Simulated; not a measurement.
## Molecular dynamics of Si16C (part 1 of 2)

The run: molecular dynamics of Si16C (defect cell, 17 atoms in the cell). Method and program: DFT PBE, scalar-relativistic, plane waves, PAW, PAW set soft_1, spin-polarised.

One setting was made poor on purpose. It belongs to a series of runs on one base structure; here: dynamics from the start. Figures and captions count atoms from 1; the log counts them from 0 in places.

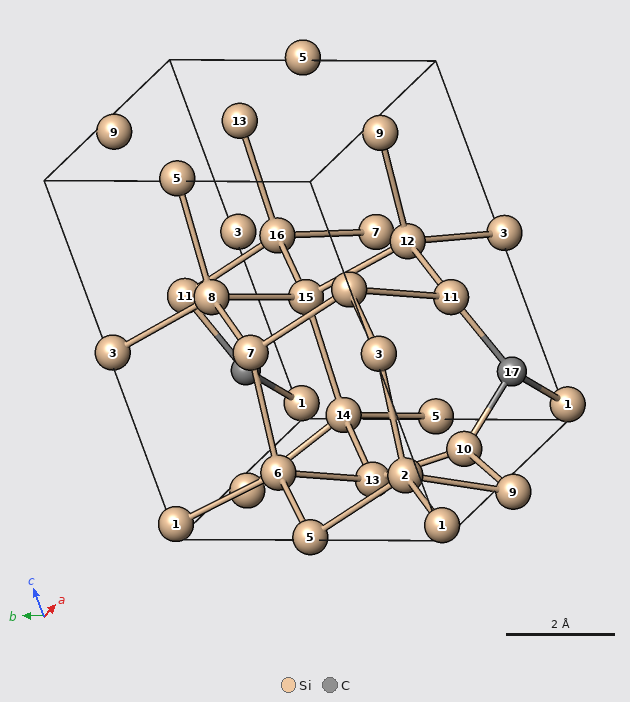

Fig. 1: The structure as given in the input (ball-and-stick view of the cell of the calculation, seen at an oblique angle; atoms are numbered from 1 in the order of the input).

Input file
```yaml
crystal:
  lattice:
    - [0.0, 5.43, 5.43]
    - [5.43, 0.0, 5.43]
    - [5.43, 5.43, 0.0]
  atoms:
    - { symbol: Si, position: [-0.00509882, -0.02059249, 0.04496261] }
    - { symbol: Si, position: [0.11775892, 0.12719525, 0.1418434] }
    - { symbol: Si, position: [0.01567678, -0.00834921, 0.51567767] }
    - { symbol: Si, position: [0.14903755, 0.09918199, 0.64959092] }
    - { symbol: Si, position: [0.00778162, 0.50040157, 0.00543653] }
    - { symbol: Si, position: [0.13299126, 0.6110994, 0.14280684] }
    - { symbol: Si, position: [0.01722225, 0.47383468, 0.51629724] }
    - { symbol: Si, position: [0.13222747, 0.61720977, 0.63196249] }
    - { symbol: Si, position: [0.47631242, -0.02655496, -0.02381938] }
    - { symbol: Si, position: [0.56316919, 0.15402391, 0.06569007] }
    - { symbol: Si, position: [0.54433962, -0.02033904, 0.49555925] }
    - { symbol: Si, position: [0.64182704, 0.12754256, 0.6178288] }
    - { symbol: Si, position: [0.50090904, 0.5012815, -0.000248] }
    - { symbol: Si, position: [0.63511664, 0.606915, 0.13449098] }
    - { symbol: Si, position: [0.50561638, 0.50082027, 0.50715742] }
    - { symbol: Si, position: [0.64376087, 0.61112323, 0.6319315] }
    - { symbol: C, position: [0.72629548, 0.97142317, 0.22692148] }
magnetization:
  spin_polarized: true
basis:
  ecutwfc: 420.0
kpoints:
  mp_grid: { grid: [2, 2, 2] }
hamiltonian:
  xc: pbe
  pseudopotentials: { kind: paw, paw: { folder: soft_1 } }
scf:
  occupations: { method: fermi_dirac, width: 0.02 }
  lower_state_search: "off"
  max_iter: 83
md:
  timestep: 1.5
  n_steps: 140
  ensemble: nvt_langevin
  temperature: 900.0
  initial_velocities: maxwell_boltzmann
  seed: 571776
  friction: 0.5
```

Launched with:
```bash
dft run input.yaml --threads 1 --pin off --max-ram 3072MiB --backend cpu --events-out ev --progress --plain --runs-dir out
```

Log
```
Warning: md: disabling space-group detection — thermal motion breaks the input geometry's symmetry, so no spatial operation reduces the k-mesh or symmetrises the density; time reversal is kept, so that k and −k are solved as one point where they differ and the mesh holds both, and exact exchange and, on two spinor components, a DFT+U term hold to it where the run has them: on two components no moment then forms, and a state that bears one, which a typed moment (crystal.atoms[].spin; refused beside efield: under a hybrid functional) reaches, can lie lower, under hf by electronvolts; crystal.symmetry.detect: false (a key that needs symmetry detection or time reversal refuses this as the deck is read) with time_reversal: false beside it drops time reversal too
Engine: dft, aarch64-unknown-linux-gnu
Pseudopotentials: kind: paw
Pseudopotential: Si, paw, valence charge 4, recommended cutoff 420 eV (normal), [file]
Pseudopotential: C, paw, valence charge 4, recommended cutoff 420 eV (normal), [file]
Functional definition: PBE
  parameter kappa = 0.804
  parameter beta = 0.06672455060314922
  exchange = pbe_x(kappa = kappa, mu = beta*pi^2/3)
  correlation = pbe_c(beta = beta)
Crystal: 17 atoms, lattice volume = 320.206 Å³
Basis set: ecut = 420 eV, 6231 PW (Γ), exchange–correlation on 108×108×108 points (8 copies of the dense FFT grid, shifted against one another)
Bands: 51, of which v1, the nominal top of the filled ones, is band 34 counted from 1 (33 counted from 0)
Symmetry: 1 space group operations
k-points: 8
Non-local potential: Si, projectors of the file, l = 0: 2, l = 1: 2, l = 2: 1
Non-local potential: C, projectors of the file, l = 0: 2, l = 1: 2, l = 2: 1
PAW form: soft (Blöchl's): semilocal exchange-correlation on the pseudo side does not see the compensation charge
PAW one-centre angular grid: Si, 110 points (default); XC on 64 Gauss nodes
PAW one-centre angular grid: C, 110 points (default); XC on 64 Gauss nodes
Initial density: superposition of atomic densities (chi_scale 0.1, normalization cell, long waves kept (reshape's long-wave potential 0.13 eV rms))
Initial wavefunctions: pseudopotential atomic-orbital guess
Functional: x = pbe(κ = 0.804, μ = 0.2195149727645171), c = pbe(β = 0.06672455060314922)
SCF iter   1: F=—  HF=-10421.997200 eV  |F-HF|=—  |Δ(HF+E_count)|=         —  Δρ=2.86e-2 (↑2.86e-2 ↓2.86e-2)  dr2=1.22e1  dr2_m=0.00e0  M=0.000 μB ∫|m|=0.000 μB  β_m=0.30  ethr=3.10e-3  ⟨swp⟩=10.0  Hψ=2436  notcnv=0  defer=12
preconditioner: auto → Resta (q_TF=auto, 2.107 Å⁻¹)  ε∞=5.2  [insulator: Δε(μ)=0.065 eV  Ē_g=8.302 eV  σ=0.020 eV  W_gap=0.67  n_scr=58 (ndim 8)  ℏωp=17.1 eV  f_vac=0.000  D(μ)=3.42/eV (n_scr^D=14)  ε∞_Penn≈5.2]
spin=Collinear: Resta preconditioning applied to the charge; magnetization (m = ρ↑ − ρ↓) channel mixes plain (no charge-response kernel on spin).
SCF iter   2: F=—  HF=-10420.163722 eV  |F-HF|=—  |Δ(HF+E_count)|=    1.83e0  Δρ=1.89e-2 (↑1.89e-2 ↓1.89e-2)  dr2=4.74e0  dr2_m=0.00e0  M=0.000 μB ∫|m|=0.000 μB  β_m=0.53  ethr=3.10e-3  ⟨swp⟩=2.9  Hψ=837  notcnv=0  defer=68
SCF iter   3: F=—  HF=-10410.921841 eV  |F-HF|=—  |Δ(HF+E_count)|=    9.24e0  Δρ=1.72e-2 (↑1.62e-2 ↓1.72e-2)  dr2=4.50e-1  dr2_m=7.70e-1  M=8.450 μB ∫|m|=8.450 μB  ethr=3.10e-3  ⟨swp⟩=2.4  Hψ=656  notcnv=0  defer=68
Mixer restart at iter 3: flushing history
SCF iter   4: F=—  HF=-10417.984473 eV  |F-HF|=—  |Δ(HF+E_count)|=         —  Δρ=1.63e-2 (↑1.36e-2 ↓1.63e-2)  dr2=4.77e-1  dr2_m=5.64e-1  M=0.792 μB ∫|m|=0.907 μB  β_m=0.53  ethr=6.62e-4  ⟨swp⟩=4.2  Hψ=1912  notcnv=0  defer=151
SCF iter   5: F=—  HF=-10418.686200 eV  |F-HF|=—  |Δ(HF+E_count)|=   7.02e-1  Δρ=9.02e-3 (↑7.19e-3 ↓9.02e-3)  dr2=1.65e-1  dr2_m=1.64e-1  M=0.414 μB ∫|m|=0.551 μB  β_m=0.76  ethr=6.62e-4  ⟨swp⟩=1.9  Hψ=988  notcnv=0  defer=147
SCF iter   6: F=—  HF=-10419.004319 eV  |F-HF|=—  |Δ(HF+E_count)|=   3.18e-1  Δρ=2.24e-3 (↑2.24e-3 ↓1.12e-3)  dr2=5.20e-2  dr2_m=2.22e-3  M=0.145 μB ∫|m|=0.208 μB  β_m=0.70  ethr=2.42e-4  ⟨swp⟩=3.1  Hψ=1423  notcnv=0  defer=147
SCF iter   7: F=—  HF=-10419.003809 eV  |F-HF|=—  |Δ(HF+E_count)|=   5.11e-4  Δρ=1.52e-3 (↑6.55e-4 ↓1.52e-3)  dr2=1.31e-2  dr2_m=2.48e-3  M=0.031 μB ∫|m|=0.105 μB  β_m=0.76  ethr=7.65e-5  ⟨swp⟩=2.9  Hψ=1511  notcnv=0  defer=150
SCF iter   8: F=—  HF=-10419.007539 eV  |F-HF|=—  |Δ(HF+E_count)|=   3.73e-3  Δρ=5.91e-4 (↑3.20e-4 ↓5.91e-4)  dr2=1.53e-3  dr2_m=5.04e-4  M=0.024 μB ∫|m|=0.056 μB  β_m=0.88  ethr=1.92e-5  ⟨swp⟩=2.4  Hψ=1274  notcnv=0  defer=153
Mixer restart at iter 8: flushing history
SCF iter   9: F=—  HF=-10419.008942 eV  |F-HF|=—  |Δ(HF+E_count)|=         —  Δρ=5.16e-5 (↑5.16e-5 ↓5.16e-5)  dr2=6.96e-5  dr2_m=0.00e0  M=0.000 μB ∫|m|=0.000 μB  β_m=0.88  ethr=2.25e-6  ⟨swp⟩=6.6  Hψ=1245  notcnv=0  defer=77
SCF iter  10: F=—  HF=-10419.008881 eV  |F-HF|=—  |Δ(HF+E_count)|=   6.13e-5  Δρ=3.35e-5 (↑3.35e-5 ↓3.35e-5)  dr2=2.31e-5  dr2_m=0.00e0  M=0.000 μB ∫|m|=0.000 μB  β_m=0.87  ethr=1.02e-7  ⟨swp⟩=2.0  Hψ=744  notcnv=0  defer=77
SCF iter  11: F=—  HF=-10419.008884 eV  |F-HF|=—  |Δ(HF+E_count)|=   3.63e-6  Δρ=2.71e-5 (↑2.71e-5 ↓2.71e-5)  dr2=1.90e-5  dr2_m=0.00e0  M=0.000 μB ∫|m|=0.000 μB  β_m=0.72  ethr=3.40e-8  ⟨swp⟩=2.0  Hψ=602  notcnv=0  defer=77
SCF iter  12: F=—  HF=-10419.008883 eV  |F-HF|=—  |Δ(HF+E_count)|=   1.95e-6  Δρ=3.93e-6 (↑3.93e-6 ↓3.93e-6)  dr2=3.42e-7  dr2_m=0.00e0  M=0.000 μB ∫|m|=0.000 μB  β_m=0.86  ethr=2.79e-8  ⟨swp⟩=2.0  Hψ=601  notcnv=0  defer=77
SCF iter  13: F=-10419.008883 eV  HF=-10419.008883 eV  |F-HF|=2.36e-9  |Δ(HF+E_count)|=   4.03e-7  Δρ=8.69e-7 (↑8.69e-7 ↓8.69e-7)  dr2=2.14e-8  dr2_m=0.00e0  M=0.000 μB ∫|m|=0.000 μB  ethr=1.47e-10  ⟨swp⟩=4.9  Hψ=1266  notcnv=0
SCF 1 converged in 13 iterations: F = -10419.008883 eV  dr2 = 2.14e-8
  greatest PAW one-centre occupation: 0.674 electrons in one spin orbital (limit 2), on the C atom at site 16 (counted from 0), in its partial waves of l = 0
md step     0: t =     0.00 fs  T =   847.1 K  F+E_penalty+E_count = -10419.00888295 eV  E_kin = 1.861344 eV  (13 SCF iters)
Initial density: handed on by an earlier stage of this run
Initial wavefunctions: those handed on with the density
iter 1 solved again at ethr=8.73e-6 eV; its pass at ethr=3.10e-3 eV (dr2=5.94e-3 eV) is discarded
SCF iter   1: F=—  HF=-10418.999035 eV  |F-HF|=—  |Δ(HF+E_count)|=         —  Δρ=6.26e-4 (↑6.26e-4 ↓6.26e-4)  dr2=7.62e-3  dr2_m=0.00e0  M=0.000 μB ∫|m|=0.000 μB  β_m=0.30  ethr=8.73e-6  ⟨swp⟩=6.6  Hψ=1928  notcnv=0  defer=7
preconditioner: auto → Resta (q_TF=auto, 2.107 Å⁻¹)  ε∞=5.5  [insulator: Δε(μ)=0.105 eV  Ē_g=8.050 eV  σ=0.020 eV  W_gap=0.86  n_scr=58 (ndim 8)  ℏωp=17.1 eV  f_vac=0.000  D(μ)=1.62/eV (n_scr^D=0)  ε∞_Penn≈5.5]
spin=Collinear: Resta preconditioning applied to the charge; magnetization (m = ρ↑ − ρ↓) channel mixes plain (no charge-response kernel on spin).
SCF iter   2: F=—  HF=-10418.997902 eV  |F-HF|=—  |Δ(HF+E_count)|=   1.13e-3  Δρ=4.15e-4 (↑4.15e-4 ↓4.15e-4)  dr2=2.64e-3  dr2_m=0.00e0  M=0.000 μB ∫|m|=0.000 μB  β_m=0.51  ethr=8.73e-6  ⟨swp⟩=2.4  Hψ=455  notcnv=0  defer=3
SCF iter   3: F=—  HF=-10418.997336 eV  |F-HF|=—  |Δ(HF+E_count)|=   5.65e-4  Δρ=1.40e-4 (↑1.40e-4 ↓1.40e-4)  dr2=2.66e-4  dr2_m=0.00e0  M=0.000 μB ∫|m|=0.000 μB  β_m=0.51  ethr=3.88e-6  ⟨swp⟩=2.9  Hψ=605  notcnv=0  defer=2
SCF iter   4: F=—  HF=-10418.997300 eV  |F-HF|=—  |Δ(HF+E_count)|=   3.61e-5  Δρ=4.43e-5 (↑4.43e-5 ↓4.43e-5)  dr2=2.88e-5  dr2_m=0.00e0  M=0.000 μB ∫|m|=0.000 μB  β_m=0.68  ethr=3.91e-7  ⟨swp⟩=2.5  Hψ=717  notcnv=0  defer=1
SCF iter   5: F=—  HF=-10418.997262 eV  |F-HF|=—  |Δ(HF+E_count)|=   3.80e-5  Δρ=8.20e-6 (↑8.20e-6 ↓8.20e-6)  dr2=1.11e-6  dr2_m=0.00e0  M=0.000 μB ∫|m|=0.000 μB  β_m=0.77  ethr=4.24e-8  ⟨swp⟩=2.0  Hψ=571  notcnv=0
SCF iter   6: F=-10418.997262 eV  HF=-10418.997262 eV  |F-HF|=5.13e-8  |Δ(HF+E_count)|=   3.05e-7  Δρ=2.17e-6 (↑2.17e-6 ↓2.17e-6)  dr2=8.13e-8  dr2_m=0.00e0  M=0.000 μB ∫|m|=0.000 μB  ethr=1.47e-10  ⟨swp⟩=3.1  Hψ=1572  notcnv=0
SCF 2 converged in 6 iterations: F = -10418.997262 eV  dr2 = 8.13e-8
md step     1: t =     1.50 fs  T =   824.4 K  F+E_penalty+E_count = -10418.99726242 eV  E_kin = 1.811492 eV  (6 SCF iters)
[... from here on the SCF iterations and repeated set-up lines of each step are left out, up to the last step ...]
md step     2: t =     3.00 fs  T =   864.2 K  F+E_penalty+E_count = -10418.95967958 eV  E_kin = 1.898910 eV  (7 SCF iters)
md step     3: t =     4.50 fs  T =   746.8 K  F+E_penalty+E_count = -10418.91437817 eV  E_kin = 1.641086 eV  (7 SCF iters)
md step     4: t =     6.00 fs  T =   761.4 K  F+E_penalty+E_count = -10418.86442421 eV  E_kin = 1.673133 eV  (6 SCF iters)
md step     5: t =     7.50 fs  T =   658.5 K  F+E_penalty+E_count = -10418.82002513 eV  E_kin = 1.447095 eV  (6 SCF iters)
md step     6: t =     9.00 fs  T =   984.1 K  F+E_penalty+E_count = -10418.78423803 eV  E_kin = 2.162507 eV  (6 SCF iters)
md step     7: t =    10.50 fs  T =   872.9 K  F+E_penalty+E_count = -10418.73723103 eV  E_kin = 1.918169 eV  (7 SCF iters)
md step     8: t =    12.00 fs  T =  1128.2 K  F+E_penalty+E_count = -10418.70896815 eV  E_kin = 2.479056 eV  (6 SCF iters)
md step     9: t =    13.50 fs  T =   942.1 K  F+E_penalty+E_count = -10418.67033018 eV  E_kin = 2.070297 eV  (6 SCF iters)
md step    10: t =    15.00 fs  T =  1212.4 K  F+E_penalty+E_count = -10418.60916063 eV  E_kin = 2.664047 eV  (7 SCF iters)
md step    11: t =    16.50 fs  T =  1100.8 K  F+E_penalty+E_count = -10418.53329653 eV  E_kin = 2.418894 eV  (6 SCF iters)
md step    12: t =    18.00 fs  T =  1274.7 K  F+E_penalty+E_count = -10418.49987936 eV  E_kin = 2.801038 eV  (7 SCF iters)
md step    13: t =    19.50 fs  T =   840.3 K  F+E_penalty+E_count = -10418.44700834 eV  E_kin = 1.846484 eV  (6 SCF iters)
md step    14: t =    21.00 fs  T =  1067.7 K  F+E_penalty+E_count = -10418.37523677 eV  E_kin = 2.346076 eV  (6 SCF iters)
md step    15: t =    22.50 fs  T =  1286.8 K  F+E_penalty+E_count = -10418.31147106 eV  E_kin = 2.827648 eV  (6 SCF iters)
md step    16: t =    24.00 fs  T =   943.8 K  F+E_penalty+E_count = -10418.22698108 eV  E_kin = 2.073929 eV  (6 SCF iters)
md step    17: t =    25.50 fs  T =   941.5 K  F+E_penalty+E_count = -10418.19056810 eV  E_kin = 2.068882 eV  (6 SCF iters)
md step    18: t =    27.00 fs  T =   671.4 K  F+E_penalty+E_count = -10418.20719609 eV  E_kin = 1.475395 eV  (6 SCF iters)
md step    19: t =    28.50 fs  T =   739.3 K  F+E_penalty+E_count = -10418.20934314 eV  E_kin = 1.624481 eV  (7 SCF iters)
md step    20: t =    30.00 fs  T =   664.3 K  F+E_penalty+E_count = -10418.19827180 eV  E_kin = 1.459657 eV  (6 SCF iters)
md step    21: t =    31.50 fs  T =   763.7 K  F+E_penalty+E_count = -10418.20227494 eV  E_kin = 1.678230 eV  (7 SCF iters)
md step    22: t =    33.00 fs  T =   882.0 K  F+E_penalty+E_count = -10418.16165010 eV  E_kin = 1.938224 eV  (7 SCF iters)
md step    23: t =    34.50 fs  T =   689.2 K  F+E_penalty+E_count = -10418.09345606 eV  E_kin = 1.514389 eV  (7 SCF iters)
md step    24: t =    36.00 fs  T =   777.6 K  F+E_penalty+E_count = -10418.00782486 eV  E_kin = 1.708664 eV  (7 SCF iters)
md step    25: t =    37.50 fs  T =   626.7 K  F+E_penalty+E_count = -10417.93305023 eV  E_kin = 1.377079 eV  (7 SCF iters)
md step    26: t =    39.00 fs  T =   745.9 K  F+E_penalty+E_count = -10417.88241866 eV  E_kin = 1.639000 eV  (7 SCF iters)
md step    27: t =    40.50 fs  T =   808.7 K  F+E_penalty+E_count = -10417.79374847 eV  E_kin = 1.777057 eV  (7 SCF iters)
md step    28: t =    42.00 fs  T =   808.1 K  F+E_penalty+E_count = -10417.75209024 eV  E_kin = 1.775692 eV  (7 SCF iters)
md step    29: t =    43.50 fs  T =  1059.8 K  F+E_penalty+E_count = -10417.73980139 eV  E_kin = 2.328749 eV  (7 SCF iters)
md step    30: t =    45.00 fs  T =  1040.7 K  F+E_penalty+E_count = -10417.72139676 eV  E_kin = 2.286780 eV  (7 SCF iters)
md step    31: t =    46.50 fs  T =   914.4 K  F+E_penalty+E_count = -10417.72274466 eV  E_kin = 2.009286 eV  (7 SCF iters)
md step    32: t =    48.00 fs  T =   759.0 K  F+E_penalty+E_count = -10417.70168804 eV  E_kin = 1.667768 eV  (7 SCF iters)
md step    33: t =    49.50 fs  T =   993.7 K  F+E_penalty+E_count = -10417.64524909 eV  E_kin = 2.183626 eV  (7 SCF iters)
md step    34: t =    51.00 fs  T =   763.7 K  F+E_penalty+E_count = -10417.55575617 eV  E_kin = 1.678240 eV  (7 SCF iters)
md step    35: t =    52.50 fs  T =   883.2 K  F+E_penalty+E_count = -10417.55661742 eV  E_kin = 1.940673 eV  (8 SCF iters)
md step    36: t =    54.00 fs  T =   875.9 K  F+E_penalty+E_count = -10417.63065840 eV  E_kin = 1.924663 eV  (6 SCF iters)
md step    37: t =    55.50 fs  T =   921.8 K  F+E_penalty+E_count = -10417.67027249 eV  E_kin = 2.025591 eV  (7 SCF iters)
md step    38: t =    57.00 fs  T =  1373.3 K  F+E_penalty+E_count = -10417.64303403 eV  E_kin = 3.017672 eV  (6 SCF iters)
md step    39: t =    58.50 fs  T =   753.1 K  F+E_penalty+E_count = -10417.60453813 eV  E_kin = 1.654800 eV  (7 SCF iters)
md step    40: t =    60.00 fs  T =   728.9 K  F+E_penalty+E_count = -10417.58542347 eV  E_kin = 1.601651 eV  (7 SCF iters)
md step    41: t =    61.50 fs  T =   737.6 K  F+E_penalty+E_count = -10417.55700495 eV  E_kin = 1.620895 eV  (7 SCF iters)
md step    42: t =    63.00 fs  T =   692.2 K  F+E_penalty+E_count = -10417.54741289 eV  E_kin = 1.520951 eV  (6 SCF iters)
md step    43: t =    64.50 fs  T =   760.0 K  F+E_penalty+E_count = -10417.54245641 eV  E_kin = 1.669999 eV  (7 SCF iters)
md step    44: t =    66.00 fs  T =   772.5 K  F+E_penalty+E_count = -10417.57596101 eV  E_kin = 1.697412 eV  (7 SCF iters)
md step    45: t =    67.50 fs  T =   855.9 K  F+E_penalty+E_count = -10417.60966020 eV  E_kin = 1.880754 eV  (7 SCF iters)
md step    46: t =    69.00 fs  T =   741.9 K  F+E_penalty+E_count = -10417.61444699 eV  E_kin = 1.630174 eV  (6 SCF iters)
md step    47: t =    70.50 fs  T =   730.8 K  F+E_penalty+E_count = -10417.64328175 eV  E_kin = 1.605889 eV  (6 SCF iters)
md step    48: t =    72.00 fs  T =   908.9 K  F+E_penalty+E_count = -10417.66045165 eV  E_kin = 1.997214 eV  (6 SCF iters)
md step    49: t =    73.50 fs  T =   888.0 K  F+E_penalty+E_count = -10417.68164713 eV  E_kin = 1.951322 eV  (7 SCF iters)
md step    50: t =    75.00 fs  T =   947.2 K  F+E_penalty+E_count = -10417.70775652 eV  E_kin = 2.081326 eV  (7 SCF iters)
md step    51: t =    76.50 fs  T =   822.2 K  F+E_penalty+E_count = -10417.74612471 eV  E_kin = 1.806676 eV  (7 SCF iters)
md step    52: t =    78.00 fs  T =   864.3 K  F+E_penalty+E_count = -10417.77625719 eV  E_kin = 1.899236 eV  (7 SCF iters)
md step    53: t =    79.50 fs  T =   530.3 K  F+E_penalty+E_count = -10417.74687216 eV  E_kin = 1.165289 eV  (6 SCF iters)
md step    54: t =    81.00 fs  T =   791.6 K  F+E_penalty+E_count = -10417.73602124 eV  E_kin = 1.739543 eV  (6 SCF iters)
md step    55: t =    82.50 fs  T =   828.9 K  F+E_penalty+E_count = -10417.74422806 eV  E_kin = 1.821358 eV  (6 SCF iters)
md step    56: t =    84.00 fs  T =  1182.1 K  F+E_penalty+E_count = -10417.76653315 eV  E_kin = 2.597535 eV  (7 SCF iters)
md step    57: t =    85.50 fs  T =  1258.8 K  F+E_penalty+E_count = -10417.77868717 eV  E_kin = 2.766023 eV  (6 SCF iters)
md step    58: t =    87.00 fs  T =   754.0 K  F+E_penalty+E_count = -10417.77147447 eV  E_kin = 1.656778 eV  (7 SCF iters)
md step    59: t =    88.50 fs  T =   709.6 K  F+E_penalty+E_count = -10417.78118270 eV  E_kin = 1.559186 eV  (6 SCF iters)
md step    60: t =    90.00 fs  T =   776.0 K  F+E_penalty+E_count = -10417.78149386 eV  E_kin = 1.705123 eV  (6 SCF iters)
```

Time and hardware: the PBE dynamics run behind this (17 atoms in its input) took 13 min of wall time on one thread of Arm Neoverse V2, with a peak memory of 0.64 GiB. The host was shared, and the program was a development build.
